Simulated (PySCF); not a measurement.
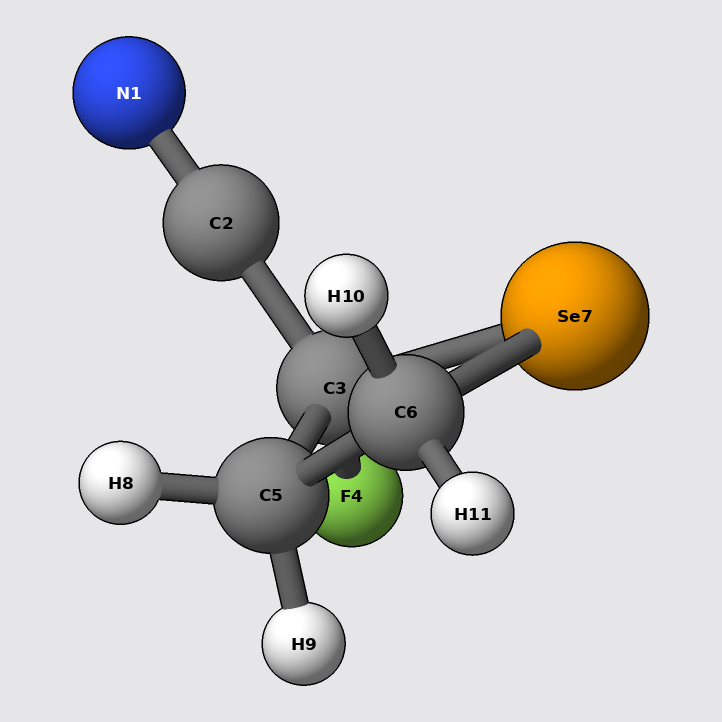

The questions are on Hirshfeld charges. Computed geometry: PBE0-D3(BJ)/def2-SVP optimisation. No frequency run is at hand to confirm it as a minimum. Level of theory: PBE0/pcSseg-1 in methanol (IEF-PCM) (PySCF 2.14.0).

List the Hirshfeld charges.

| atom | value (e) |
| --- | --- |
| N1 | −0.25 |
| C2 | 0.07 |
| C3 | 0.10 |
| F4 | −0.09 |
| C5 | −0.07 |
| C6 | −0.07 |
| Se7 | 0.05 |
| H8 | 0.06 |
| H9 | 0.06 |
| H10 | 0.05 |
| H11 | 0.06 |

Run time: the PBE0/pcSseg-1 NMR shielding run behind this (11 atoms in its input) took 28 s on one thread (processor not recorded).
